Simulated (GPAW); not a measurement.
## Work function of 1T-TiSSe monolayer at several levels

Wanted: work functions and dipole of 1T-TiSSe monolayer, with the cost of each level.

Program: GPAW 26.7.0. Level of theory: GPAW, PAW setups; layer in a repeated cell with vacuum, relaxation of atoms and in-plane cell, in the first sound run; inputs show where later runs differ. Results are calculated unless marked as measured.

## Step 1: Set-up

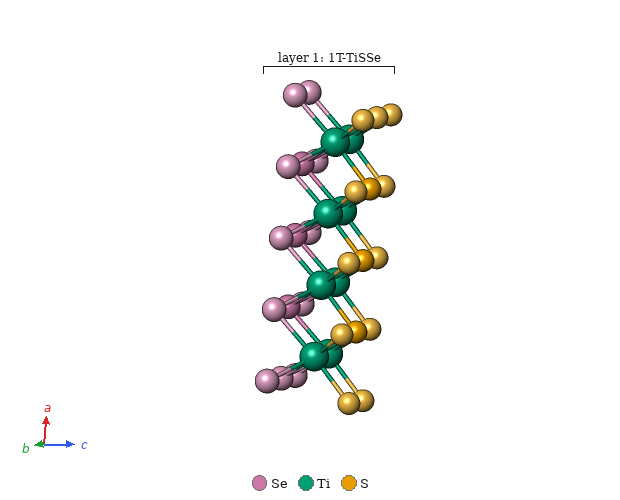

Start, viewed from the side, with the c axis across the page; selenium pink, titanium teal, sulfur orange. 3×1×1 cells are drawn. Some periodic images of atoms are drawn too.

The cell holds 3 atoms: 1 Se, 1 Ti and 1 S. Cell: a = 3.475 Å, b = 3.475 Å, c = 19.255 Å, α = 90.0°, β = 90.0°, γ = 120.0°. Vacuum lies along c.

## Step 2: Relaxation

Forces are removed first; all later runs use this geometry.

The input, run.py:

```python
import json
import numpy as np
from ase import Atoms
from ase.filters import FrechetCellFilter
from ase.optimize import BFGS
from gpaw import GPAW, PW

slab = Atoms(
    ['Se', 'Ti', 'S'],
    positions=[
        [1.73750, 1.00315, 8.00000],
        [0.00000, 0.00000, 9.74654],
        [-0.00000, 2.00629, 11.25481]],
    cell=[[3.475, 0.0, 0.0], [-1.7375, 3.00944, 0.0], [0.0, 0.0, 19.2548]],
    pbc=[True, True, True])

slab.calc = GPAW(mode=PW(600), xc='PBE', kpts={'size': (9, 9, 1), 'gamma': True},
                 occupations={'name': 'fermi-dirac', 'width': 0.05}, nbands='160%',
                 convergence={'density': 1e-05}, maxiter=200,
                 symmetry={'tolerance': 1e-3}, txt='slab.txt')
result = {}
# The in-plane cell is free; stress needs a cell that repeats along all three vectors
path = []
opt = BFGS(FrechetCellFilter(slab, mask=[1, 1, 0, 0, 0, 1]), maxstep=0.2)
opt.attach(lambda: path.append((slab.get_potential_energy(), slab.positions.tolist(), slab.get_forces().tolist())))
result['relaxed'] = bool(opt.run(fmax=0.02, steps=45))
result['path'] = path
result['cell'] = slab.cell.tolist()
print('in-plane lattice', slab.cell.cellpar().round(4)[[0, 1, 5]])
energy = slab.get_potential_energy()
fermi = slab.calc.get_fermi_level()
v = slab.calc.get_electrostatic_potential().mean((0, 1)) - fermi
n = slab.calc.get_pseudo_density().mean((0, 1))
L = slab.cell[2, 2]
z = np.arange(len(v)) * L / len(v)
low, high = slab.positions[:, 2].min(), slab.positions[:, 2].max()
below, above = np.interp([low - 5.8, high + 5.8], z, v)
slopes = [np.interp(x, z, np.gradient(v, z)) for x in (low - 5.8, high + 5.8)]
eps = np.array([[slab.calc.get_eigenvalues(k, s) for k in range(len(slab.calc.get_ibz_k_points()))]
                for s in range(slab.calc.get_number_of_spins())]) - fermi
top, bottom = eps[eps < 0].max(), eps[eps > 0].min()
dipole = slab.get_dipole_moment()[2]
print(f'energy {energy:.4f} eV, Fermi level {fermi:.4f} eV, dipole {dipole:.5f} e A')
print(f'potential 5.8 A off the faces, from the Fermi level: lower {below:.4f} eV, upper {above:.4f} eV')
print(f'slope of the potential there: lower {slopes[0]:.5f}, upper {slopes[1]:.5f} eV/A')
print(f'nearest levels on the mesh: {top:.4f} and {bottom:.4f} eV')
print('magnetic moment', round(slab.get_magnetic_moment(), 3))
result.update(energy=energy, fermi=fermi, dipole=dipole, below=below, above=above, slopes=slopes, edges=[top, bottom],
              z=z.tolist(), v=v.tolist(), n=n.tolist(), positions=slab.positions.tolist(),
              forces=slab.get_forces(apply_constraint=False).tolist(), moments=slab.get_magnetic_moments().tolist())
json.dump(result, open('result.json', 'w'))
```

The run is started by

```bash
$ OMP_NUM_THREADS=1 OPENBLAS_NUM_THREADS=1 python run.py
```

The log of the run:

```text
Step          Energy          fmax
BFGS:    0      -17.695491        1.569515
BFGS:    1      -17.759394        1.310424
BFGS:    2      -17.884750        0.366784
BFGS:    3      -17.891732        0.205928
BFGS:    4      -17.894803        0.173796
BFGS:    5      -17.903220        0.184228
BFGS:    6      -17.904778        0.175713
BFGS:    7      -17.907000        0.080165
BFGS:    8      -17.907519        0.027077
BFGS:    9      -17.907571        0.003369
in-plane lattice [  3.4708   3.4708 120.    ]
energy -17.9047 eV, Fermi level -1.9163 eV, dipole -0.00569 e A
potential 5.8 A off the faces, from the Fermi level: lower 5.4483 eV, upper 5.4726 eV
slope of the potential there: lower -0.00519, upper -0.00519 eV/A
nearest levels on the mesh: -0.3083 and 0.0427 eV
magnetic moment 0.0
```

The job ended after 2.4 min (1 thread of Intel Xeon Platinum 8559C (Emerald Rapids), shared host; peak memory 0.38 GiB).

Numbers from this step:

```yaml
dipole_along_the_normal: -0.005695 e·Å
levels_nearest_the_fermi_level_on_the_mesh: -0.3083, 0.04265 eV from the Fermi level
```

Electrostatic potential energy of an electron (without an applied field's), less the Fermi level, planar mean against z:

```csv
z (Å),"electrostatic potential energy of an electron (without an applied field's), less the Fermi level, planar mean (eV)"
0,5.46
1,5.46
2,5.45
3,5.44
4,5.44
5,5.43
6,5.35
7,3.77
8,-16.1
9,-3.97
10,-11.9
11,-15.0
12,2.91
13,5.39
14,5.48
15,5.48
16,5.48
17,5.47
18,5.47
19,5.46
```

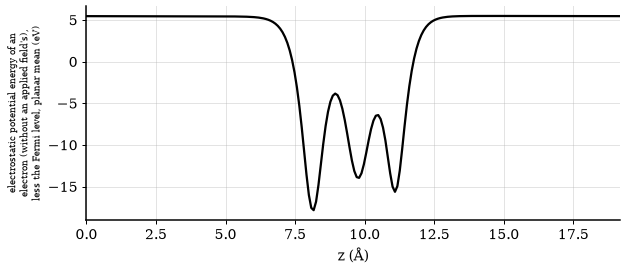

Electrostatic potential energy of an electron (without an applied field's), less the Fermi level, planar mean, plotted against z.

The pseudo valence density, planar mean by z:

```csv
z (Å),"pseudo valence density, planar mean (e/Å³)"
4,1.1e-5
5,2.0e-4
6,0.00402
7,0.0829
8,0.246
9,0.365
10,0.968
11,0.379
12,0.136
13,0.00613
14,2.5e-4
15,1.1e-5
```

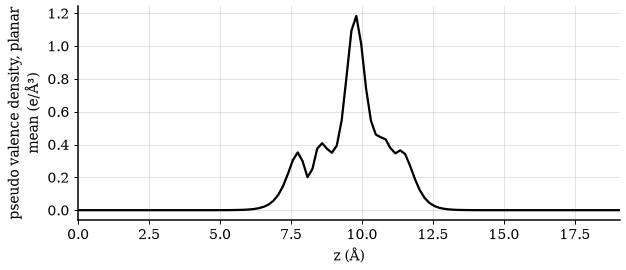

Pseudo valence density, planar mean against z.

The relaxation lowered the energy of the cell by 0.215 eV (energies extrapolated to zero smearing; the optimiser's log prints free energies). The largest force left on a free atom is 0.0034 eV/Å.

## Step 3: The slab's potential

The work function is the vacuum plateau of the electrostatic potential less the Fermi level; a dipole layer lets the two faces have plateaus of their own.

This step: GPAW, PAW setups; slab in vacuum (GPAW 26.7.0).

The cell differs from the one that the last finished run ended in (c 19.255 → 18.974 Å).

Edit run.py of step 2 so:

```diff
@@ -3,4 +3,2 @@
 from ase import Atoms
-from ase.filters import FrechetCellFilter
-from ase.optimize import BFGS
 from gpaw import GPAW, PW
@@ -10,21 +8,14 @@
     positions=[
-        [1.73750, 1.00315, 8.00000],
-        [0.00000, 0.00000, 9.74654],
-        [-0.00000, 2.00629, 11.25481]],
-    cell=[[3.475, 0.0, 0.0], [-1.7375, 3.00944, 0.0], [0.0, 0.0, 19.2548]],
-    pbc=[True, True, True])
+        [1.73540, 1.00194, 8.00000],
+        [0.00000, 0.00000, 9.62995],
+        [0.00000, 2.00386, 10.97427]],
+    cell=[[3.47079, -0.0, 0.0], [-1.7354, 3.0058, 0.0], [0.0, 0.0, 18.9743]],
+    pbc=[True, True, False])
 
-slab.calc = GPAW(mode=PW(600), xc='PBE', kpts={'size': (9, 9, 1), 'gamma': True},
+slab.calc = GPAW(mode=PW(400), xc='PBE', kpts={'size': (9, 9, 1), 'gamma': True},
                  occupations={'name': 'fermi-dirac', 'width': 0.05}, nbands='160%',
                  convergence={'density': 1e-05}, maxiter=200,
+                 poissonsolver={'dipolelayer': 'xy'},
                  symmetry={'tolerance': 1e-3}, txt='slab.txt')
 result = {}
-# The in-plane cell is free; stress needs a cell that repeats along all three vectors
-path = []
-opt = BFGS(FrechetCellFilter(slab, mask=[1, 1, 0, 0, 0, 1]), maxstep=0.2)
-opt.attach(lambda: path.append((slab.get_potential_energy(), slab.positions.tolist(), slab.get_forces().tolist())))
-result['relaxed'] = bool(opt.run(fmax=0.02, steps=45))
-result['path'] = path
-result['cell'] = slab.cell.tolist()
-print('in-plane lattice', slab.cell.cellpar().round(4)[[0, 1, 5]])
 energy = slab.get_potential_energy()
```

The log of the run:

```text
energy -17.8266 eV, Fermi level -1.8632 eV, dipole -0.00417 e A
potential 5.8 A off the faces, from the Fermi level: lower 5.4237 eV, upper 5.4979 eV
slope of the potential there: lower -0.00000, upper 0.00005 eV/A
nearest levels on the mesh: -0.3097 and 0.0427 eV
magnetic moment 0.0
```

The job ended after 16 s (1 thread; peak memory 0.19 GiB).

This step gave:

```yaml
dipole_along_the_normal: -0.004170 e·Å
levels_nearest_the_fermi_level_on_the_mesh: -0.3097, 0.04267 eV from the Fermi level
upper_work_function: 5.498 eV
lower_work_function: 5.424 eV
```

Table of electrostatic potential energy of an electron (without an applied field's), less the Fermi level, planar mean by z:

```
z (Å)  electrostatic potential energy of an electron (without an applied field's), less the Fermi level, planar mean (eV)
    0                                                                                                                5.46
    2                                                                                                                5.42
    4                                                                                                                5.42
    6                                                                                                                5.30
    8                                                                                                               -17.8
   10                                                                                                               -9.63
   12                                                                                                                3.80
   14                                                                                                                5.49
   16                                                                                                                5.50
   18                                                                                                                5.50
```

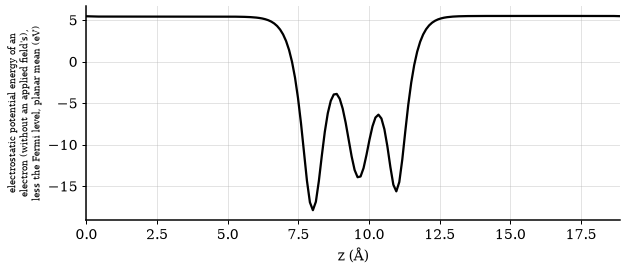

Electrostatic potential energy of an electron (without an applied field's), less the Fermi level, planar mean, plotted against z.

Table of pseudo valence density, planar mean by z:

```csv
z (Å),"pseudo valence density, planar mean (e/Å³)"
4,1.4e-5
5,3.1e-4
6,0.00628
7,0.120
8,0.202
9,0.423
10,0.773
11,0.354
12,0.0937
13,0.00407
14,1.7e-4
15,7.3e-6
```

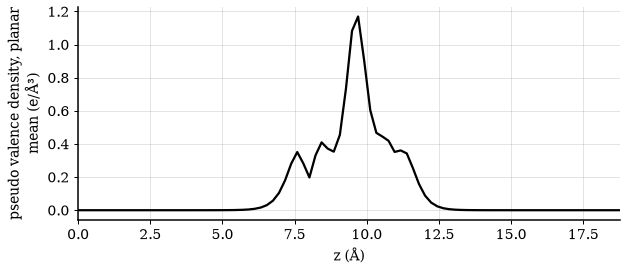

Pseudo valence density, planar mean, plotted against z.

The potential is flat to 5.1e-5 eV/Å where it is read, so the vacuum is wide enough.

## Step 4: Self-consistent run: xc = "vdW-DF2"

The same geometry under vdW-DF2, to see how far the functional moves the levels against the vacuum (the van der Waals functionals take revPBE setups).

Edit run.py of step 3 so:

```diff
@@ -14,3 +14,3 @@
 
-slab.calc = GPAW(mode=PW(400), xc='PBE', kpts={'size': (9, 9, 1), 'gamma': True},
+slab.calc = GPAW(mode=PW(400), xc='vdW-DF2', kpts={'size': (9, 9, 1), 'gamma': True},
                  occupations={'name': 'fermi-dirac', 'width': 0.05}, nbands='160%',
```

The log of the run:

```text
energy -151.6396 eV, Fermi level -2.0766 eV, dipole -0.00525 e A
potential 5.8 A off the faces, from the Fermi level: lower 5.7292 eV, upper 5.8221 eV
slope of the potential there: lower -0.00005, upper 0.00007 eV/A
nearest levels on the mesh: -0.3638 and 0.0443 eV
magnetic moment 0.0
```

Run time: 27 s. Hardware: 1 thread; peak memory 0.35 GiB.

Numbers from this step:

* dipole along the normal: -0.005245 e·Å
* levels nearest the Fermi level on the mesh: -0.3638, 0.04430 eV from the Fermi level
* upper work function: 5.822 eV
* lower work function: 5.729 eV

The electrostatic potential energy of an electron (without an applied field's), less the Fermi level, planar mean by z:

```csv
z (Å),"electrostatic potential energy of an electron (without an applied field's), less the Fermi level, planar mean (eV)"
0,5.78
1,5.73
2,5.73
3,5.73
4,5.73
5,5.72
6,5.58
7,3.06
8,-17.9
9,-5.10
10,-9.73
11,-15.2
12,3.99
13,5.74
14,5.82
15,5.82
16,5.82
17,5.82
18,5.82
```

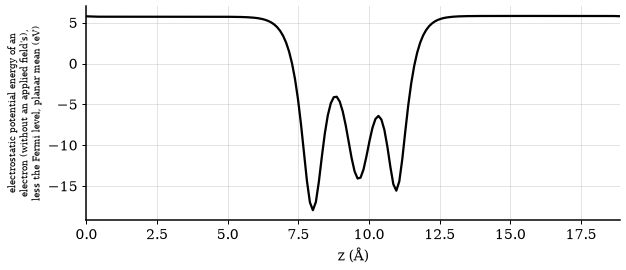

Electrostatic potential energy of an electron (without an applied field's), less the Fermi level, planar mean, plotted against z.

Pseudo valence density, planar mean against z:

```csv
z (Å),"pseudo valence density, planar mean (e/Å³)"
4,2.4e-5
6,0.00711
8,0.202
10,0.773
12,0.0937
14,2.1e-4
16,0
```

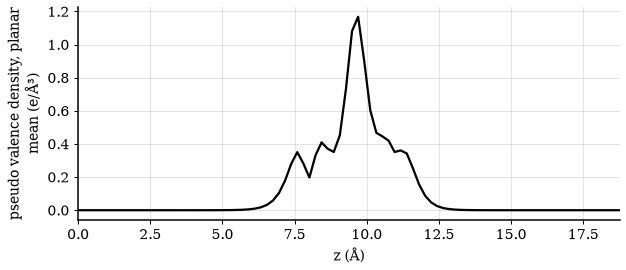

Pseudo valence density, planar mean, plotted against z.

Force by atom:

```csv
atom,x (eV/Å),y (eV/Å),z (eV/Å),size
Se1,0.000,0.000,-0.584,0.584
Ti2,0.000,0.000,0.095,0.095
S3,0.000,0.000,0.486,0.486
```

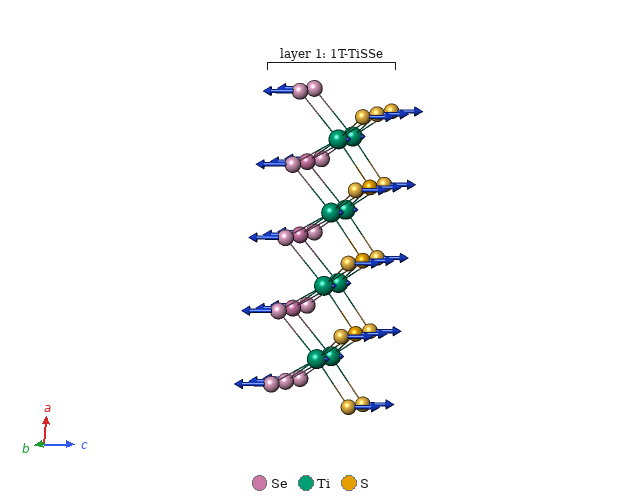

Force as arrows, the longest 0.584 eV/Å. 3×1×1 cells are drawn. Some periodic images of atoms are drawn too.

The upper face's work function is 5.822 eV, against 5.498 eV in the first plane-wave PBE run at this geometry.

## Step 5: Self-consistent run: xc = "RPBE"

The same geometry under RPBE, to see how far the functional moves the levels against the vacuum.

Edit run.py of step 4 so:

```diff
@@ -14,3 +14,3 @@
 
-slab.calc = GPAW(mode=PW(400), xc='vdW-DF2', kpts={'size': (9, 9, 1), 'gamma': True},
+slab.calc = GPAW(mode=PW(400), xc='RPBE', kpts={'size': (9, 9, 1), 'gamma': True},
                  occupations={'name': 'fermi-dirac', 'width': 0.05}, nbands='160%',
```

The log of the run:

```text
energy -16.8314 eV, Fermi level -1.7539 eV, dipole -0.00493 e A
potential 5.8 A off the faces, from the Fermi level: lower 5.3106 eV, upper 5.3980 eV
slope of the potential there: lower -0.00000, upper 0.00005 eV/A
nearest levels on the mesh: -0.3312 and 0.0428 eV
magnetic moment 0.0
```

Run time: 16 s. Hardware: 1 thread; peak memory 0.19 GiB.

Numbers from this step:

* dipole along the normal: -0.004930 e·Å
* levels nearest the Fermi level on the mesh: -0.3312, 0.04276 eV from the Fermi level
* upper work function: 5.398 eV
* lower work function: 5.311 eV

The upper face's work function is 5.398 eV, against 5.498 eV in the first plane-wave PBE run at this geometry.

## Step 6: Self-consistent run: xc = "revPBE"

The same geometry under revPBE, to see how far the functional moves the levels against the vacuum.

Edit run.py of step 5 so:

```diff
@@ -14,3 +14,3 @@
 
-slab.calc = GPAW(mode=PW(400), xc='RPBE', kpts={'size': (9, 9, 1), 'gamma': True},
+slab.calc = GPAW(mode=PW(400), xc='revPBE', kpts={'size': (9, 9, 1), 'gamma': True},
                  occupations={'name': 'fermi-dirac', 'width': 0.05}, nbands='160%',
```

The log of the run:

```text
energy -16.9671 eV, Fermi level -1.7655 eV, dipole -0.00474 e A
potential 5.8 A off the faces, from the Fermi level: lower 5.3153 eV, upper 5.3995 eV
slope of the potential there: lower -0.00000, upper 0.00005 eV/A
nearest levels on the mesh: -0.3253 and 0.0427 eV
magnetic moment 0.0
```

Elapsed: 16 s, on 1 thread; peak memory 0.19 GiB.

Numbers from this step:

```yaml
dipole_along_the_normal: -0.004745 e·Å
levels_nearest_the_fermi_level_on_the_mesh: -0.3253, 0.04269 eV from the Fermi level
upper_work_function: 5.399 eV
lower_work_function: 5.315 eV
```

The upper face's work function is 5.399 eV, against 5.498 eV in the first plane-wave PBE run at this geometry.

## Step 7: Self-consistent run: xc = "LDA"

The same geometry under LDA, to see how far the functional moves the levels against the vacuum.

Edit run.py of step 6 so:

```diff
@@ -14,3 +14,3 @@
 
-slab.calc = GPAW(mode=PW(400), xc='revPBE', kpts={'size': (9, 9, 1), 'gamma': True},
+slab.calc = GPAW(mode=PW(400), xc='LDA', kpts={'size': (9, 9, 1), 'gamma': True},
                  occupations={'name': 'fermi-dirac', 'width': 0.05}, nbands='160%',
```

The log of the run:

```text
energy -19.7788 eV, Fermi level -2.1521 eV, dipole -0.00152 e A
potential 5.8 A off the faces, from the Fermi level: lower 5.7250 eV, upper 5.7531 eV
slope of the potential there: lower -0.00000, upper 0.00005 eV/A
nearest levels on the mesh: -0.2640 and 0.0424 eV
magnetic moment 0.0
```

The job ended after 15 s (1 thread; peak memory 0.19 GiB).

This step gave:

```
dipole along the normal                    : -0.001518 e·Å
levels nearest the Fermi level on the mesh : -0.2640, 0.04239 eV from the Fermi level
upper work function                        : 5.753 eV
lower work function                        : 5.725 eV
```

Table of electrostatic potential energy of an electron (without an applied field's), less the Fermi level, planar mean by z:

```csv
z (Å),"electrostatic potential energy of an electron (without an applied field's), less the Fermi level, planar mean (eV)"
0,5.74
1,5.72
2,5.72
3,5.72
4,5.72
5,5.72
6,5.61
7,3.25
8,-17.5
9,-4.55
10,-9.28
11,-14.9
12,4.03
13,5.68
14,5.75
15,5.75
16,5.75
17,5.75
18,5.75
```

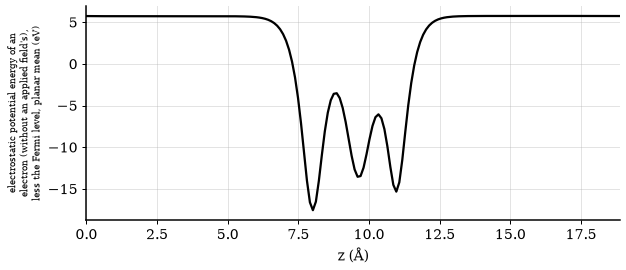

Electrostatic potential energy of an electron (without an applied field's), less the Fermi level, planar mean against z.

The upper face's work function is 5.753 eV, against 5.498 eV in the first plane-wave PBE run at this geometry.

## Step 8: OptPBE vdW: xc = "optPBE-vdW"

The same geometry under optPBE-vdW, to see how far the functional moves the levels against the vacuum (the van der Waals functionals take revPBE setups).

Edit run.py of step 7 so:

```diff
@@ -14,3 +14,3 @@
 
-slab.calc = GPAW(mode=PW(400), xc='LDA', kpts={'size': (9, 9, 1), 'gamma': True},
+slab.calc = GPAW(mode=PW(400), xc='optPBE-vdW', kpts={'size': (9, 9, 1), 'gamma': True},
                  occupations={'name': 'fermi-dirac', 'width': 0.05}, nbands='160%',
```

The log of the run:

```text
energy -42.6291 eV, Fermi level -2.0059 eV, dipole -0.00435 e A
potential 5.8 A off the faces, from the Fermi level: lower 5.6146 eV, upper 5.6920 eV
slope of the potential there: lower -0.00001, upper 0.00005 eV/A
nearest levels on the mesh: -0.3394 and 0.0434 eV
magnetic moment 0.0
```

Wall time 27 s (1 thread); peak memory 0.35 GiB.

Numbers from this step:

```yaml
dipole_along_the_normal: -0.004353 e·Å
levels_nearest_the_fermi_level_on_the_mesh: -0.3394, 0.04340 eV from the Fermi level
upper_work_function: 5.692 eV
lower_work_function: 5.615 eV
```

Table of electrostatic potential energy of an electron (without an applied field's), less the Fermi level, planar mean by z:

```csv
z (Å),"electrostatic potential energy of an electron (without an applied field's), less the Fermi level, planar mean (eV)"
0,5.65
1,5.61
2,5.61
3,5.61
4,5.61
5,5.61
6,5.47
7,3.04
8,-17.8
9,-4.94
10,-9.62
11,-15.2
12,3.91
13,5.61
14,5.69
15,5.69
16,5.69
17,5.69
18,5.69
```

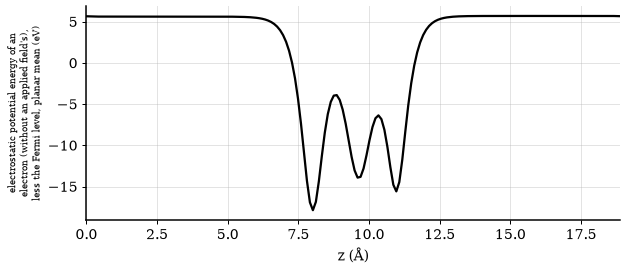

Electrostatic potential energy of an electron (without an applied field's), less the Fermi level, planar mean against z.

The upper face's work function is 5.692 eV, against 5.498 eV in the first plane-wave PBE run at this geometry.

(Part 1 of 2 ends here.)

[Logs are printed without paths, hosts, clocks, repeated set-up lines and the standing remarks that a program may print on its own settings, such as how far it seeks lower states.]

[Hosts, paths, dates, database ids (printed as entryN), source tags and the programs' standing remarks are cut or masked in the printed files.]
